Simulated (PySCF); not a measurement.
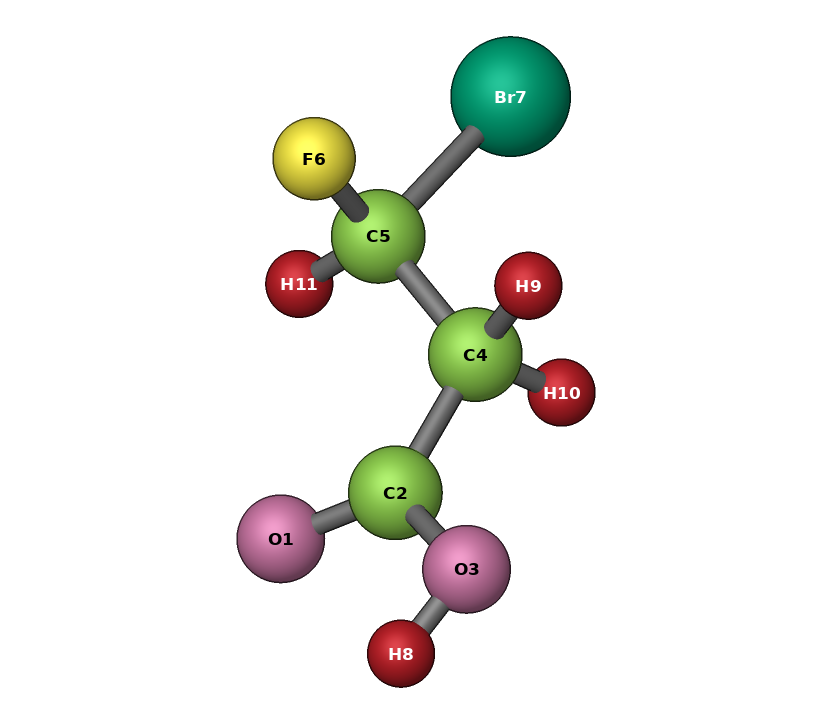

The questions are on isotropic NMR shieldings of the H atoms. Geometry: a distorted geometry made from a computed GFN2-xTB structure, not a minimum. Properties computed with GIAO PBE0/pcSseg-1 NMR shielding, non-relativistic, gas phase (PySCF 2.14.0).

Which H atom is the most shielded (lowest chemical shift)?

H10 (29.66 ppm).

Which H atom is the least shielded (highest chemical shift)?

H11 (24.25 ppm).

How wide is the range of H shifts?

5.41 ppm.

List the isotropic NMR shieldings of the H atoms.

```
atom  σ (ppm)
  H8    25.85
  H9    27.43
 H10    29.66
 H11    24.25
```

The PBE0/pcSseg-1 NMR shielding run behind this (11 atoms in its input) took 13 s on one thread (processor not recorded).
